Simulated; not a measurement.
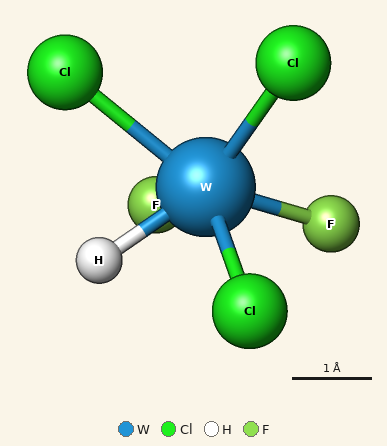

**Figure 1.** The structure as given in the input (ball-and-stick view, seen at a tilt). Sticks mark near contacts.

# Run report: WHCl₃F₂, molecular dynamics (part 1 of 2)

- system: WHCl₃F₂
- method: RKS PBE/def2-SVP

One setting was made poor on purpose. It belongs to a series of runs on one base structure; here: dynamics from the start.

### The input
```yaml
crystal:
  periodic: [false, false, false]
  atoms:
    - { symbol: W, position_ang: [-0.13911, -0.042091, -0.023296] }
    - { symbol: Cl, position_ang: [0.622764, -0.54179, 2.092066] }
    - { symbol: H, position_ang: [1.33355, 0.741955, 0.220912] }
    - { symbol: F, position_ang: [-0.569187, 1.62023, -0.775375] }
    - { symbol: F, position_ang: [-1.818551, 0.268817, 0.779224] }
    - { symbol: Cl, position_ang: [-0.654085, -2.279925, -0.317597] }
    - { symbol: Cl, position_ang: [1.094619, -0.307196, -1.975935] }
basis:
  gaussian: { orbitals: def2-SVP }
hamiltonian:
  xc: pbe
md:
  timestep: 4.0
  n_steps: 40
  ensemble: nvt_langevin
  temperature: 400.0
  initial_velocities: maxwell_boltzmann
  seed: 387158
  friction: 0.05
```

Hardware: 4 threads of Arm Neoverse V1, 24 GiB of memory available, shared host.

Command:
```bash
dft run input.yaml --threads 4 --pin off --max-ram 5120MiB --backend cpu --events-out ev --progress --plain --runs-dir out
```

### The program's output
```
Engine: dft, aarch64-unknown-linux-gnu
Functional definition: PBE
  parameter kappa = 0.804
  parameter beta = 0.06672455060314922
  exchange = pbe_x(kappa = kappa, mu = beta*pi^2/3)
  correlation = pbe_c(beta = beta)
1246 factors; their error is unknown
mean field evaluation 1: about -44808.2248 eV, gradient 5.5e1 eV
mean field evaluation 2: about -44604.1002 eV, gradient 3.2e2 eV
mean field evaluation 4: about -44810.9256 eV, gradient 3.6e1 eV
mean field evaluation 8: about -44814.0148 eV, gradient 6.2e-1 eV
mean field evaluation 16: about -44813.9336 eV, gradient 1.3e-3 eV
mean field -44813.93358737 eV, -1646.8816833606 hartree, gradient 4.9e-5 eV, S^2 0.000000; 0 other end points of the search recorded, 0 dependent functions left out
the calculation of the forces begins
reference -44813.93365529 eV, -1646.8816858567 hartree; 42, 42 occupied and 77, 77 virtual orbitals, 1246 factors
md step     0: t =     0.00 fs  T =   342.9 K  F+E_penalty+E_count = -44813.93358737 eV  E_kin = 0.310224 eV  (32 SCF iters)
these checks for a lower state are left out or cut short: starts, cluster_reference, orbital_swaps, neighbouring_geometries, increment
1246 factors; their error is unknown
mean field -44813.89589959 eV, -1646.8802983603 hartree, gradient 1.8e-5 eV, S^2 0.000000; 0 other end points of the search recorded, 0 dependent functions left out
[... from here on the field's lines of each further geometry are left out, up to the last ...]
md step     1: t =     4.00 fs  T =   312.2 K  F+E_penalty+E_count = -44813.89589959 eV  E_kin = 0.282479 eV  (40 SCF iters)
md step     2: t =     8.00 fs  T =   246.7 K  F+E_penalty+E_count = -44813.85808890 eV  E_kin = 0.223223 eV  (34 SCF iters)
md step     3: t =    12.00 fs  T =   316.6 K  F+E_penalty+E_count = -44813.84578399 eV  E_kin = 0.286465 eV  (34 SCF iters)
md step     4: t =    16.00 fs  T =   394.7 K  F+E_penalty+E_count = -44813.84506522 eV  E_kin = 0.357132 eV  (33 SCF iters)
md step     5: t =    20.00 fs  T =   280.0 K  F+E_penalty+E_count = -44813.80295351 eV  E_kin = 0.253394 eV  (34 SCF iters)
md step     6: t =    24.00 fs  T =   268.6 K  F+E_penalty+E_count = -44813.76929943 eV  E_kin = 0.243021 eV  (39 SCF iters)
md step     7: t =    28.00 fs  T =   330.5 K  F+E_penalty+E_count = -44813.75480433 eV  E_kin = 0.299079 eV  (34 SCF iters)
md step     8: t =    32.00 fs  T =   461.7 K  F+E_penalty+E_count = -44813.83065513 eV  E_kin = 0.417789 eV  (39 SCF iters)
md step     9: t =    36.00 fs  T =   484.7 K  F+E_penalty+E_count = -44813.80209674 eV  E_kin = 0.438586 eV  (39 SCF iters)
md step    10: t =    40.00 fs  T =   461.2 K  F+E_penalty+E_count = -44813.76146580 eV  E_kin = 0.417334 eV  (39 SCF iters)
md step    11: t =    44.00 fs  T =   254.9 K  F+E_penalty+E_count = -44813.72074834 eV  E_kin = 0.230675 eV  (33 SCF iters)
md step    12: t =    48.00 fs  T =   289.0 K  F+E_penalty+E_count = -44813.73940435 eV  E_kin = 0.261463 eV  (34 SCF iters)
md step    13: t =    52.00 fs  T =   254.6 K  F+E_penalty+E_count = -44813.77402948 eV  E_kin = 0.230347 eV  (40 SCF iters)
md step    14: t =    56.00 fs  T =   499.3 K  F+E_penalty+E_count = -44813.79801507 eV  E_kin = 0.451807 eV  (40 SCF iters)
md step    15: t =    60.00 fs  T =   649.4 K  F+E_penalty+E_count = -44813.79365287 eV  E_kin = 0.587584 eV  (40 SCF iters)
md step    16: t =    64.00 fs  T =   348.8 K  F+E_penalty+E_count = -44813.74878908 eV  E_kin = 0.315569 eV  (40 SCF iters)
md step    17: t =    68.00 fs  T =   337.4 K  F+E_penalty+E_count = -44813.73132109 eV  E_kin = 0.305292 eV  (35 SCF iters)
md step    18: t =    72.00 fs  T =   481.4 K  F+E_penalty+E_count = -44813.70636421 eV  E_kin = 0.435553 eV  (34 SCF iters)
md step    19: t =    76.00 fs  T =   429.7 K  F+E_penalty+E_count = -44813.71220260 eV  E_kin = 0.388837 eV  (33 SCF iters)
md step    20: t =    80.00 fs  T =   414.0 K  F+E_penalty+E_count = -44813.71170051 eV  E_kin = 0.374561 eV  (33 SCF iters)
md step    21: t =    84.00 fs  T =   234.3 K  F+E_penalty+E_count = -44813.66124221 eV  E_kin = 0.211969 eV  (33 SCF iters)
md step    22: t =    88.00 fs  T =   205.5 K  F+E_penalty+E_count = -44813.64657391 eV  E_kin = 0.185943 eV  (34 SCF iters)
md step    23: t =    92.00 fs  T =   369.6 K  F+E_penalty+E_count = -44813.66538658 eV  E_kin = 0.334384 eV  (39 SCF iters)
md step    24: t =    96.00 fs  T =   221.1 K  F+E_penalty+E_count = -44813.61019534 eV  E_kin = 0.200098 eV  (40 SCF iters)
md step    25: t =   100.00 fs  T =   308.1 K  F+E_penalty+E_count = -44813.59339659 eV  E_kin = 0.278773 eV  (40 SCF iters)
md step    26: t =   104.00 fs  T =   401.1 K  F+E_penalty+E_count = -44813.63012506 eV  E_kin = 0.362959 eV  (33 SCF iters)
md step    27: t =   108.00 fs  T =   380.3 K  F+E_penalty+E_count = -44813.70222395 eV  E_kin = 0.344106 eV  (39 SCF iters)
md step    28: t =   112.00 fs  T =   266.8 K  F+E_penalty+E_count = -44813.66090453 eV  E_kin = 0.241396 eV  (33 SCF iters)
md step    29: t =   116.00 fs  T =   376.8 K  F+E_penalty+E_count = -44813.59217709 eV  E_kin = 0.340939 eV  (41 SCF iters)
md step    30: t =   120.00 fs  T =   421.0 K  F+E_penalty+E_count = -44813.49196775 eV  E_kin = 0.380916 eV  (34 SCF iters)
md step    31: t =   124.00 fs  T =   397.6 K  F+E_penalty+E_count = -44813.54909169 eV  E_kin = 0.359801 eV  (40 SCF iters)
md step    32: t =   128.00 fs  T =   300.3 K  F+E_penalty+E_count = -44813.49386013 eV  E_kin = 0.271689 eV  (40 SCF iters)
md step    33: t =   132.00 fs  T =   324.5 K  F+E_penalty+E_count = -44813.46970094 eV  E_kin = 0.293583 eV  (40 SCF iters)
md step    34: t =   136.00 fs  T =   309.3 K  F+E_penalty+E_count = -44813.41978645 eV  E_kin = 0.279830 eV  (34 SCF iters)
md step    35: t =   140.00 fs  T =   260.7 K  F+E_penalty+E_count = -44813.36200323 eV  E_kin = 0.235932 eV  (39 SCF iters)
md step    36: t =   144.00 fs  T =   295.9 K  F+E_penalty+E_count = -44813.36914111 eV  E_kin = 0.267693 eV  (35 SCF iters)
md step    37: t =   148.00 fs  T =   353.7 K  F+E_penalty+E_count = -44813.38110757 eV  E_kin = 0.320028 eV  (41 SCF iters)
md step    38: t =   152.00 fs  T =   319.0 K  F+E_penalty+E_count = -44813.36348468 eV  E_kin = 0.288643 eV  (40 SCF iters)
md step    39: t =   156.00 fs  T =   262.3 K  F+E_penalty+E_count = -44813.37918739 eV  E_kin = 0.237344 eV  (42 SCF iters)
the calculation of the forces begins
reference -44813.36263336 eV, -1646.8607011876 hartree; 42, 42 occupied and 77, 77 virtual orbitals, 1246 factors
1246 factors; their error is unknown
mean field evaluation 384: about -44813.4441 eV, gradient 3.3e-1 eV
mean field -44813.36256622 eV, -1646.8606987203 hartree, gradient 2.4e-5 eV, S^2 0.000000; 1 other end points of the search recorded, 0 dependent functions left out
the calculation of the forces begins
reference -44813.36263336 eV, -1646.8607011876 hartree; 42, 42 occupied and 77, 77 virtual orbitals, 1246 factors
md step    40: t =   160.00 fs  T =   273.8 K  F+E_penalty+E_count = -44813.36256622 eV  E_kin = 0.247777 eV  (35 SCF iters)
```

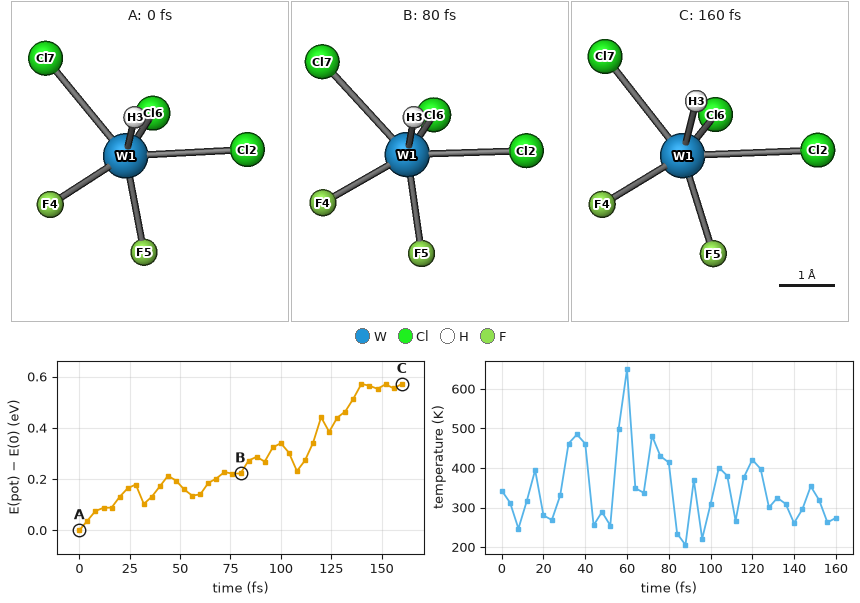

**Figure 2.** Frames of the molecular dynamics (ball-and-stick, seen at a tilt) above the curves, on which the letters mark them. The trajectory kept here has 41 frames over 160 fs. The temperature starts at 343 K, ranges from 206 to 649 K and averages 319 K over the second half. The potential energy ends 0.571 eV above its first value. After an unweighted best fit of the last frame on the first, the root-mean-square displacement is 0.18 Å.

```
Total energy: -44813.36263336 eV, -1646.8607011876 hartree
Atom 0 at    -0.212272     0.016198     0.049704 Å, force     1.376923     0.589334     2.257215 eV/Å
Atom 1 at     0.688828    -0.837303     2.268686 Å, force    -0.367501     0.759770    -1.671362 eV/Å
Atom 2 at     1.486446     0.451619     0.185453 Å, force    -1.181703    -0.088083     0.537641 eV/Å
Atom 3 at    -0.680748     1.742952    -0.610390 Å, force     0.087355    -0.941909     0.624271 eV/Å
Atom 4 at    -1.676472     0.366439     1.247476 Å, force     0.530564     0.058539    -1.004055 eV/Å
Atom 5 at    -0.815695    -2.141690    -0.302312 Å, force    -0.127215     0.002067    -0.329919 eV/Å
Atom 6 at     1.013540    -0.026302    -1.928953 Å, force    -0.318422    -0.379717    -0.413791 eV/Å
Dipole moment:     0.072282    -0.125416    -0.270507 e Å
```

### Trajectory as extended XYZ (Å, eV, eV/Å), 41 frames, from step=0 to step=40
```
7
Properties=species:S:1:pos:R:3:forces:R:3 step=0 time_fs=0.0 energy=-44813.93359 temperature=342.9
W    -0.1391   -0.0421   -0.0233    0.0074   0.0035   0.0091
Cl    0.6228   -0.5418    2.0921   -0.0007   0.0018  -0.0008
H     1.3336    0.7420    0.2209   -0.0034   0.0000  -0.0024
F    -0.5692    1.6202   -0.7754    0.0006  -0.0027  -0.0012
F    -1.8186    0.2688    0.7792    0.0034  -0.0041  -0.0041
Cl   -0.6541   -2.2799   -0.3176   -0.0041   0.0009  -0.0028
Cl    1.0946   -0.3072   -1.9759   -0.0032   0.0007   0.0022
7
Properties=species:S:1:pos:R:3:forces:R:3 step=1 time_fs=4.0 energy=-44813.89590 temperature=312.2
W    -0.1374   -0.0435   -0.0258   -1.2191   0.3007  -0.1194
Cl    0.6166   -0.5325    2.0857    0.0199  -0.1228   0.1939
H     1.3228    0.6707    0.2566    0.4669   0.3671  -0.0791
F    -0.5846    1.6475   -0.7739    0.2053  -0.6734   0.3565
F    -1.8267    0.2482    0.8095    0.3973   0.0152  -0.2732
Cl   -0.6591   -2.2817   -0.3364    0.0190   0.0809   0.0599
Cl    1.0874   -0.2995   -1.9670    0.1106   0.0322  -0.1386
7
Properties=species:S:1:pos:R:3:forces:R:3 step=2 time_fs=8.0 energy=-44813.85809 temperature=246.7
W    -0.1389   -0.0459   -0.0272   -1.3813   0.8196  -0.1994
Cl    0.6039   -0.5206    2.0797    0.0926  -0.1832   0.3581
H     1.3514    0.6356    0.2398    0.2668   0.3359  -0.0868
F    -0.5909    1.6657   -0.7782    0.2717  -1.0964   0.6188
F    -1.8318    0.2265    0.8260    0.5159   0.0857  -0.4106
Cl   -0.6567   -2.2771   -0.3560   -0.0015   0.0413   0.0971
Cl    1.0685   -0.2860   -1.9643    0.2357  -0.0029  -0.3772
7
Properties=species:S:1:pos:R:3:forces:R:3 step=3 time_fs=12.0 energy=-44813.84578 temperature=316.6
W    -0.1435   -0.0471   -0.0253   -0.7416   1.3584  -0.0644
Cl    0.5895   -0.5100    2.0796    0.2088  -0.2134   0.3882
H     1.3862    0.6766    0.2082   -0.3831  -0.0419  -0.0787
F    -0.5940    1.6682   -0.7755    0.1963  -1.1549   0.6760
F    -1.8266    0.2171    0.8452    0.4210   0.1232  -0.4969
Cl   -0.6591   -2.2702   -0.3787   -0.0273  -0.0312   0.1425
Cl    1.0481   -0.2752   -1.9647    0.3258  -0.0403  -0.5668
7
Properties=species:S:1:pos:R:3:forces:R:3 step=4 time_fs=16.0 energy=-44813.84507 temperature=394.7
W    -0.1519   -0.0460   -0.0223   -1.1972   1.1726  -0.0949
Cl    0.5828   -0.5135    2.0798    0.3702  -0.1855   0.3062
H     1.3136    0.7211    0.1703    0.3072   0.1124   0.1618
F    -0.6042    1.6641   -0.7651    0.0735  -0.9984   0.5973
F    -1.8116    0.2091    0.8675    0.0740   0.2022  -0.4333
Cl   -0.6622   -2.2554   -0.4005   -0.0700  -0.2830   0.1558
Cl    1.0260   -0.2653   -1.9659    0.4422  -0.0203  -0.6929
7
Properties=species:S:1:pos:R:3:forces:R:3 step=5 time_fs=20.0 energy=-44813.80295 temperature=280.0
W    -0.1592   -0.0442   -0.0213   -1.2630   1.0000  -0.0952
Cl    0.5783   -0.5309    2.0783    0.5214  -0.1343   0.1971
H     1.2576    0.7707    0.1352    0.7851   0.1920   0.3541
F    -0.6114    1.6592   -0.7609   -0.0849  -0.8263   0.5285
F    -1.7894    0.2017    0.8905   -0.3698   0.3042  -0.3333
Cl   -0.6623   -2.2417   -0.4186   -0.1166  -0.5212   0.1386
Cl    1.0068   -0.2537   -1.9707    0.5278  -0.0144  -0.7898
7
Properties=species:S:1:pos:R:3:forces:R:3 step=6 time_fs=24.0 energy=-44813.76930 temperature=268.6
W    -0.1660   -0.0414   -0.0215    0.5507   1.7295   0.2478
Cl    0.5703   -0.5483    2.0812    0.5582  -0.1305   0.0915
H     1.3185    0.8732    0.1335   -0.5385  -0.7034   0.2197
F    -0.6138    1.6488   -0.7601   -0.2897  -0.5688   0.4264
F    -1.7739    0.2046    0.9119   -0.6038   0.3125  -0.3604
Cl   -0.6597   -2.2309   -0.4335   -0.1766  -0.6068   0.1350
Cl    0.9944   -0.2404   -1.9820    0.4997  -0.0326  -0.7600
7
Properties=species:S:1:pos:R:3:forces:R:3 step=7 time_fs=28.0 energy=-44813.75480 temperature=330.5
W    -0.1726   -0.0359   -0.0211    0.9087   1.3322   0.6648
Cl    0.5644   -0.5661    2.0875    0.5168  -0.0907  -0.0275
H     1.3438    0.8762    0.1466   -0.8191  -0.8357   0.1536
F    -0.6157    1.6315   -0.7549   -0.4485  -0.0591   0.2564
F    -1.7759    0.2170    0.9369   -0.4081   0.2570  -0.5113
Cl   -0.6561   -2.2256   -0.4430   -0.2055  -0.5551   0.1327
Cl    0.9868   -0.2238   -1.9924    0.4556  -0.0485  -0.6688
7
Properties=species:S:1:pos:R:3:forces:R:3 step=8 time_fs=32.0 energy=-44813.83065 temperature=461.7
W    -0.1788   -0.0299   -0.0153    0.1123   0.0721   0.8374
Cl    0.5638   -0.5855    2.1010    0.4105  -0.0418  -0.1284
H     1.3118    0.7603    0.1839   -0.1063  -0.2290   0.1359
F    -0.6219    1.6127   -0.7575   -0.4936   0.4474   0.1706
F    -1.7790    0.2384    0.9639   -0.1836   0.2206  -0.5831
Cl   -0.6564   -2.2265   -0.4458   -0.1907  -0.3886   0.1484
Cl    0.9779   -0.2028   -1.9964    0.4514  -0.0806  -0.5809
7
Properties=species:S:1:pos:R:3:forces:R:3 step=9 time_fs=36.0 energy=-44813.80210 temperature=484.7
W    -0.1851   -0.0226   -0.0056   -0.4151  -1.2113   0.6417
Cl    0.5708   -0.6049    2.1190    0.2568   0.0233  -0.2107
H     1.3060    0.6192    0.2123    0.6823   0.3944   0.1765
F    -0.6262    1.5948   -0.7692   -0.5146   0.9013   0.1372
F    -1.7710    0.2662    0.9853   -0.2255   0.2417  -0.4365
Cl   -0.6533   -2.2238   -0.4419   -0.2119  -0.2257   0.1716
Cl    0.9678   -0.1852   -2.0014    0.4280  -0.1238  -0.4798
7
Properties=species:S:1:pos:R:3:forces:R:3 step=10 time_fs=40.0 energy=-44813.76147 temperature=461.2
W    -0.1908   -0.0145    0.0062    1.2941  -1.5032   0.3962
Cl    0.5811   -0.6169    2.1344    0.0817   0.0680  -0.1942
H     1.4133    0.5101    0.2251   -0.3996   0.2427  -0.0139
F    -0.6313    1.5835   -0.7816   -0.5277   1.1667   0.1598
F    -1.7572    0.2867    0.9967   -0.4991   0.3059  -0.1509
Cl   -0.6564   -2.2144   -0.4292   -0.2581  -0.0868   0.1669
Cl    0.9599   -0.1715   -2.0112    0.3087  -0.1933  -0.3639
7
Properties=species:S:1:pos:R:3:forces:R:3 step=11 time_fs=44.0 energy=-44813.72075 temperature=254.9
W    -0.1968   -0.0094    0.0169    1.9312  -1.4400  -0.3746
Cl    0.5941   -0.6170    2.1430   -0.0122   0.0945  -0.1775
H     1.4378    0.4453    0.2239   -0.5154   0.3544  -0.0245
F    -0.6447    1.5898   -0.7961   -0.3956   0.8354   0.3793
F    -1.7439    0.2985    0.9958   -0.9490   0.4309   0.2498
Cl   -0.6704   -2.2052   -0.4115   -0.2486  -0.0427   0.1367
Cl    0.9558   -0.1609   -2.0196    0.1896  -0.2324  -0.1892
7
Properties=species:S:1:pos:R:3:forces:R:3 step=12 time_fs=48.0 energy=-44813.73940 temperature=289.0
W    -0.2012   -0.0062    0.0239    1.3761  -1.1424  -1.0522
Cl    0.6049   -0.6125    2.1407    0.0390   0.1069  -0.2440
H     1.3708    0.4983    0.2028    0.2245   0.5095   0.1572
F    -0.6553    1.6042   -0.8108   -0.2834   0.3388   0.6130
F    -1.7343    0.3134    0.9926   -1.3040   0.5468   0.4925
Cl   -0.6885   -2.1996   -0.3965   -0.1802  -0.0702   0.0886
Cl    0.9588   -0.1490   -2.0195    0.1281  -0.2895  -0.0551
7
Properties=species:S:1:pos:R:3:forces:R:3 step=13 time_fs=52.0 energy=-44813.77403 temperature=254.6
W    -0.2051   -0.0049    0.0304    1.8052  -0.2792  -1.1817
Cl    0.6089   -0.6111    2.1363    0.1267   0.0910  -0.3188
H     1.3413    0.6454    0.1950   -0.1033   0.1649   0.1770
F    -0.6668    1.6169   -0.8149   -0.2512  -0.0383   0.7194
F    -1.7277    0.3306    0.9900   -1.5524   0.5688   0.5486
Cl   -0.7061   -2.1944   -0.3877   -0.1064  -0.1577   0.0365
Cl    0.9665   -0.1337   -2.0117    0.0814  -0.3495   0.0190
```

Timing: the PBE/def2-SVP dynamics run behind this (7 atoms in its input) needed 74 s (wall time) on 4 threads of Arm Neoverse V1. The machine was shared, so the time is rough. The program was a development build.
